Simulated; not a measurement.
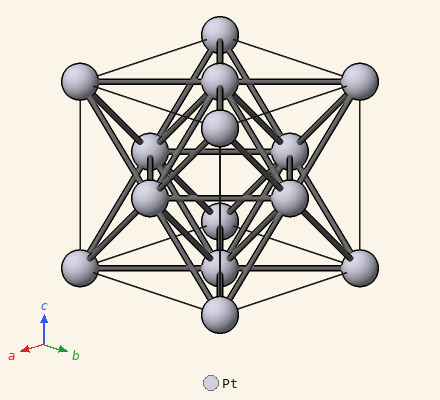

Pt (Fm-3m, No. 225): the input geometry of an electronic-structure calculation (not necessarily at equilibrium).

```yaml
crystal:
  lattice:
    - [3.92000, 0.00000, 0.00000]
    - [0.00000, 3.92000, 0.00000]
    - [0.00000, 0.00000, 3.92000]
  atoms:
    - { symbol: Pt, position: [0.00000, 0.00000, 0.00000] }
    - { symbol: Pt, position: [0.00000, 0.50000, 0.50000] }
    - { symbol: Pt, position: [0.50000, 0.00000, 0.50000] }
    - { symbol: Pt, position: [0.50000, 0.50000, 0.00000] }
```

> What will a dark-field STEM-like image along [221] show? The image is simulated as a sum over atoms of Z^1.7, blurred by a 0.50 Å probe (no channelling). The probe carries 25 % of its weight in a tail 2.5 times as wide. Shot noise and a slight drift were added.

The columns repeat on a centred rectangular net of 0.92 × 2.77 Å (plane group c2mm). All columns are alike (Pt). The shortest distance between visible columns is 0.92 Å in projection. Along the beam the structure repeats every 11.76 Å (by the cell; the image doesn't show it).

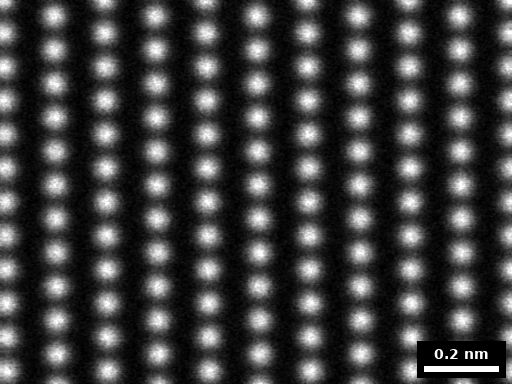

The simulated image.

Cost: a run of the PBE single point behind this took 0.38 s of wall time on 2 threads (processor not recorded). The program was a development build.
